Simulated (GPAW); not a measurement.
# 1T-SnSSe monolayer in an electric field, part 2 of 2

Wanted: the out-of-plane polarisability of 1T-SnSSe monolayer.

GPAW 26.7.0; GPAW, PAW setups; layer in a repeated cell with vacuum, relaxation of atoms and in-plane cell (the session's first sound run).

So far. Step 5 (Field on): The dipole is now -0.0571 e Å, against -0.023 in the run without a field.

## 6. In a field

Level of this step: GPAW, PAW setups; slab in vacuum (GPAW).

run.py reads:

```python
import json
import numpy as np
from ase import Atoms
from gpaw import GPAW, PW
from gpaw.external import ConstantElectricField

slab = Atoms(
    ['Se', 'Sn', 'S'],
    positions=[
        [1.89039, 1.09142, 8.00000],
        [0.00000, -0.00000, 9.61268],
        [-0.00000, 2.18283, 11.06959]],
    cell=[[3.78077, -0.0, 0.0], [-1.89039, 3.27425, 0.0], [0.0, 0.0, 19.0696]],
    pbc=[True, True, False])

slab.calc = GPAW(mode=PW(400), xc='PBE', kpts={'size': (9, 9, 1), 'gamma': True},
                 occupations={'name': 'fermi-dirac', 'width': 0.05}, nbands='200%',
                 convergence={'density': 1e-05}, maxiter=200,
                 poissonsolver={'dipolelayer': 'xy'},
                 external=ConstantElectricField(-0.05, [0, 0, 1]),
                 symmetry={'tolerance': 1e-3}, txt='slab.txt')
result = {}
energy = slab.get_potential_energy()
fermi = slab.calc.get_fermi_level()
v = slab.calc.get_electrostatic_potential().mean((0, 1)) - fermi
n = slab.calc.get_pseudo_density().mean((0, 1))
L = slab.cell[2, 2]
z = np.arange(len(v)) * L / len(v)
low, high = slab.positions[:, 2].min(), slab.positions[:, 2].max()
below, above = np.interp([low - 5.8, high + 5.8], z, v)
slopes = [np.interp(x, z, np.gradient(v, z)) for x in (low - 5.8, high + 5.8)]
eps = np.array([[slab.calc.get_eigenvalues(k, s) for k in range(len(slab.calc.get_ibz_k_points()))]
                for s in range(slab.calc.get_number_of_spins())]) - fermi
top, bottom = eps[eps < 0].max(), eps[eps > 0].min()
dipole = slab.get_dipole_moment()[2]
print(f'energy {energy:.4f} eV, Fermi level {fermi:.4f} eV, dipole {dipole:.5f} e A')
print(f'potential 5.8 A off the faces, from the Fermi level: lower {below:.4f} eV, upper {above:.4f} eV')
print(f'slope of the potential there: lower {slopes[0]:.5f}, upper {slopes[1]:.5f} eV/A')
print(f'nearest levels on the mesh: {top:.4f} and {bottom:.4f} eV')
print('magnetic moment', round(slab.get_magnetic_moment(), 3))
result.update(energy=energy, fermi=fermi, dipole=dipole, below=below, above=above, slopes=slopes, edges=[top, bottom],
              z=z.tolist(), v=v.tolist(), n=n.tolist(), positions=slab.positions.tolist(),
              forces=slab.get_forces(apply_constraint=False).tolist(), moments=slab.get_magnetic_moments().tolist())
json.dump(result, open('result.json', 'w'))
```

On the command line:

```bash
$ OMP_NUM_THREADS=1 OPENBLAS_NUM_THREADS=1 python run.py
```

Log:

```text
energy -12.5578 eV, Fermi level -2.2866 eV, dipole -0.03996 e A
potential 5.8 A off the faces, from the Fermi level: lower 5.4287 eV, upper 6.0131 eV
slope of the potential there: lower -0.00005, upper 0.00004 eV/A
nearest levels on the mesh: -0.5207 and 0.5153 eV
magnetic moment 0.0
```

It took 70 s on 1 thread of Arm Neoverse V2, shared host; peak memory 0.3 GiB.

Table of electrostatic potential energy of an electron (without an applied field's), less the Fermi level, planar mean by z:

```
z (Å)  electrostatic potential energy of an electron (without an applied field's), less the Fermi level, planar mean (eV)
    0                                                                                                                5.72
    1                                                                                                                5.43
    2                                                                                                                5.43
    3                                                                                                                5.43
    4                                                                                                                5.43
    5                                                                                                                5.42
    6                                                                                                                5.32
    7                                                                                                                3.29
    8                                                                                                               -14.4
    9                                                                                                               -5.81
   10                                                                                                               -10.0
   11                                                                                                               -12.1
   12                                                                                                                3.90
   13                                                                                                                5.92
   14                                                                                                                6.01
   15                                                                                                                6.01
   16                                                                                                                6.01
   17                                                                                                                6.01
   18                                                                                                                6.01
```

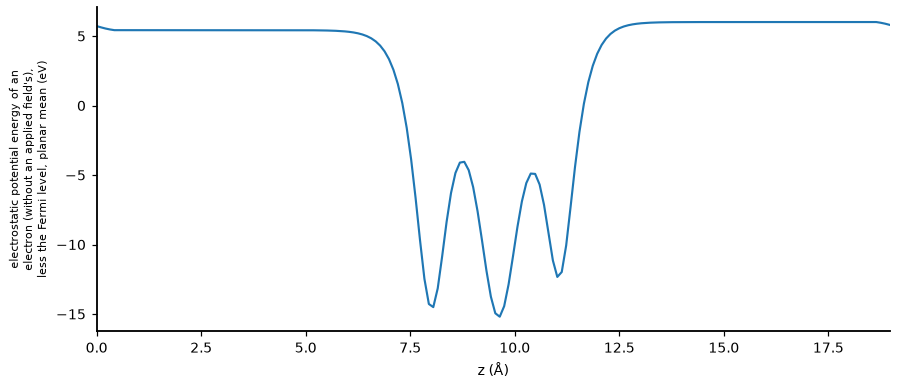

Electrostatic potential energy of an electron (without an applied field's), less the Fermi level, planar mean against z.

## 7. In a field

run.py, as its differences from that of step 6:

```diff
@@ -19,3 +19,3 @@
                  poissonsolver={'dipolelayer': 'xy'},
-                 external=ConstantElectricField(-0.05, [0, 0, 1]),
+                 external=ConstantElectricField(0.05, [0, 0, 1]),
                  symmetry={'tolerance': 1e-3}, txt='slab.txt')
```

Log:

```text
energy -12.5556 eV, Fermi level -2.2948 eV, dipole -0.00561 e A
potential 5.8 A off the faces, from the Fermi level: lower 5.6901 eV, upper 5.7722 eV
slope of the potential there: lower -0.00006, upper 0.00004 eV/A
nearest levels on the mesh: -0.5250 and 0.5182 eV
magnetic moment 0.0
```

Wall time 70 s (1 thread); peak memory 0.3 GiB.

## 8. Field on

run.py, as its differences from that of step 7:

```diff
@@ -19,3 +19,3 @@
                  poissonsolver={'dipolelayer': 'xy'},
-                 external=ConstantElectricField(0.05, [0, 0, 1]),
+                 external=ConstantElectricField(0.1, [0, 0, 1]),
                  symmetry={'tolerance': 1e-3}, txt='slab.txt')
```

Log:

```text
energy -12.5557 eV, Fermi level -2.2993 eV, dipole 0.01158 e A
potential 5.8 A off the faces, from the Fermi level: lower 5.8214 eV, upper 5.6522 eV
slope of the potential there: lower -0.00006, upper 0.00003 eV/A
nearest levels on the mesh: -0.5272 and 0.5196 eV
magnetic moment 0.0
```

The job ended after 70 s (1 thread; peak memory 0.3 GiB).

The dipole is now 0.0116 e Å, against -0.023 in the run without a field.

## 9. In a field

run.py, as its differences from that of step 8:

```diff
@@ -19,3 +19,3 @@
                  poissonsolver={'dipolelayer': 'xy'},
-                 external=ConstantElectricField(0.1, [0, 0, 1]),
+                 external=ConstantElectricField(0.2, [0, 0, 1]),
                  symmetry={'tolerance': 1e-3}, txt='slab.txt')
```

Log:

```text
energy -12.5586 eV, Fermi level -2.3088 eV, dipole 0.04597 e A
potential 5.8 A off the faces, from the Fermi level: lower 6.0849 eV, upper 5.4130 eV
slope of the potential there: lower -0.00007, upper 0.00003 eV/A
nearest levels on the mesh: -0.5315 and 0.5224 eV
magnetic moment 0.0
```

Run time: 71 s. Hardware: 1 thread; peak memory 0.3 GiB.

The dipole is now 0.0460 e Å, against -0.023 in the run without a field.

## 10. In a field

run.py, as its differences from that of step 9:

```diff
@@ -19,3 +19,3 @@
                  poissonsolver={'dipolelayer': 'xy'},
-                 external=ConstantElectricField(0.2, [0, 0, 1]),
+                 external=ConstantElectricField(0.3, [0, 0, 1]),
                  symmetry={'tolerance': 1e-3}, txt='slab.txt')
```

Log:

```text
energy -12.5649 eV, Fermi level -2.3192 eV, dipole 0.08039 e A
potential 5.8 A off the faces, from the Fermi level: lower 6.3499 eV, upper 5.1747 eV
slope of the potential there: lower -0.00008, upper 0.00002 eV/A
nearest levels on the mesh: -0.5358 and 0.5251 eV
magnetic moment 0.0
```

It took 70 s on 1 thread; peak memory 0.3 GiB.

Table of electrostatic potential energy of an electron (without an applied field's), less the Fermi level, planar mean by z:

```
z (Å)  electrostatic potential energy of an electron (without an applied field's), less the Fermi level, planar mean (eV)
    0                                                                                                                5.76
    1                                                                                                                6.35
    2                                                                                                                6.35
    3                                                                                                                6.35
    4                                                                                                                6.35
    5                                                                                                                6.34
    6                                                                                                                6.22
    7                                                                                                                4.08
    8                                                                                                               -13.9
    9                                                                                                               -5.63
   10                                                                                                               -10.1
   11                                                                                                               -12.6
   12                                                                                                                3.16
   13                                                                                                                5.09
   14                                                                                                                5.17
   15                                                                                                                5.17
   16                                                                                                                5.17
   17                                                                                                                5.17
   18                                                                                                                5.17
```

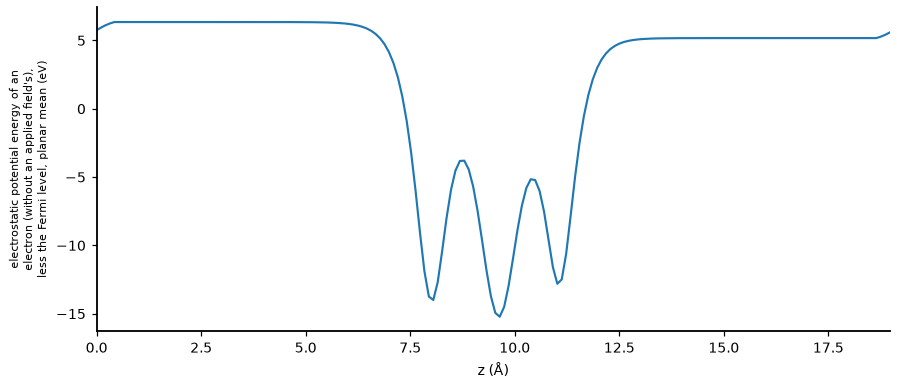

Electrostatic potential energy of an electron (without an applied field's), less the Fermi level, planar mean, plotted against z.

The dipole is now 0.0804 e Å, against -0.023 in the run without a field.

## 11. The series

The members are put on one axis.

This step: induced dipole against applied field (GPAW 26.7.0).

The dipole along the normal by field:

```
field (V/Å)  dipole along the normal (e·Å)
     -0.200                        -0.0915
     -0.100                        -0.0571
     -0.050                        -0.0400
      0.000                        -0.0229
      0.050                       -0.00561
      0.100                         0.0116
      0.200                         0.0460
      0.300                         0.0804
```

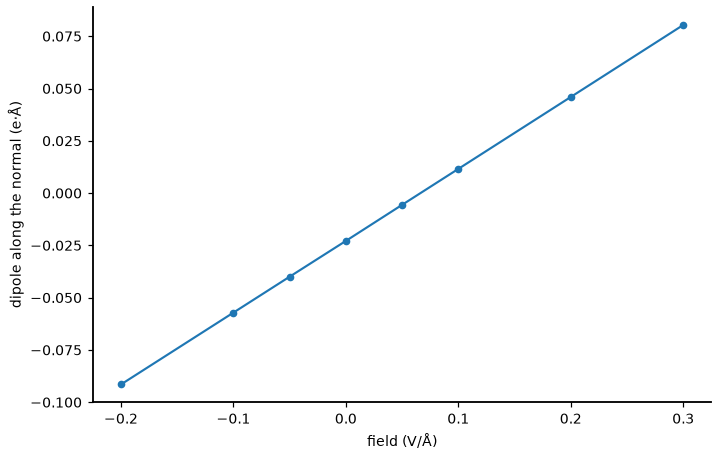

Dipole along the normal against field.

## 12. What came out

| Item | Value |
| --- | --- |
| work function, upper and lower face (Fermi level placed in the gap by the smearing) | 5.892 and 5.559 eV |
| ionisation energy from the upper face (highest filled level on the mesh) | 6.42 eV |
| electron affinity from the upper face (lowest empty Kohn-Sham level on the mesh) | 5.38 eV |
| dipole along the normal | -0.0229 e Å |
| induced dipole per field | 0.344 e Å per V/Å |
| out-of-plane polarisability per area, α/(ε0 A) | 5.02 Å |

What this shows: The field induces 0.344 e Å per V/Å, a polarisable thickness α/(ε0 A) of 5.02 Å beside 3.07 Å between the outermost nuclei. A perfect conductor would give the distance between its two image planes; a dielectric of thickness t gives t(1 - 1/ε). The two faces differ by 0.33 eV, the step that the slab's dipole makes (e p/(ε0 A) gives 0.33 eV), so the dipole layer is needed. The levels nearest the Fermi level on the mesh lie 1.04 eV apart, so the slab is gapped there: the smearing puts the Fermi level inside the gap, and from either face the ionisation energy is the work function plus 0.52 eV. Both are Kohn-Sham levels on the mesh, and semilocal gaps are too small, so the affinity tends to come out too large and the ionisation energy too small. The induced dipole is linear in the field over this range. The relaxation of atoms and cell ran in a fully periodic cell without the dipole layer, so the atoms of this polar layer felt a small spurious field. The layer's cell and atoms come from the relaxation; spin-orbit coupling and temperature are left out.

[Logs are printed without paths, hosts, clocks, repeated set-up lines and the standing remarks that a program may print on its own settings, such as how far it seeks lower states.]

[Hosts, paths, dates, database ids (printed as entryN), source tags and the programs' standing remarks are cut or masked in the printed files.]
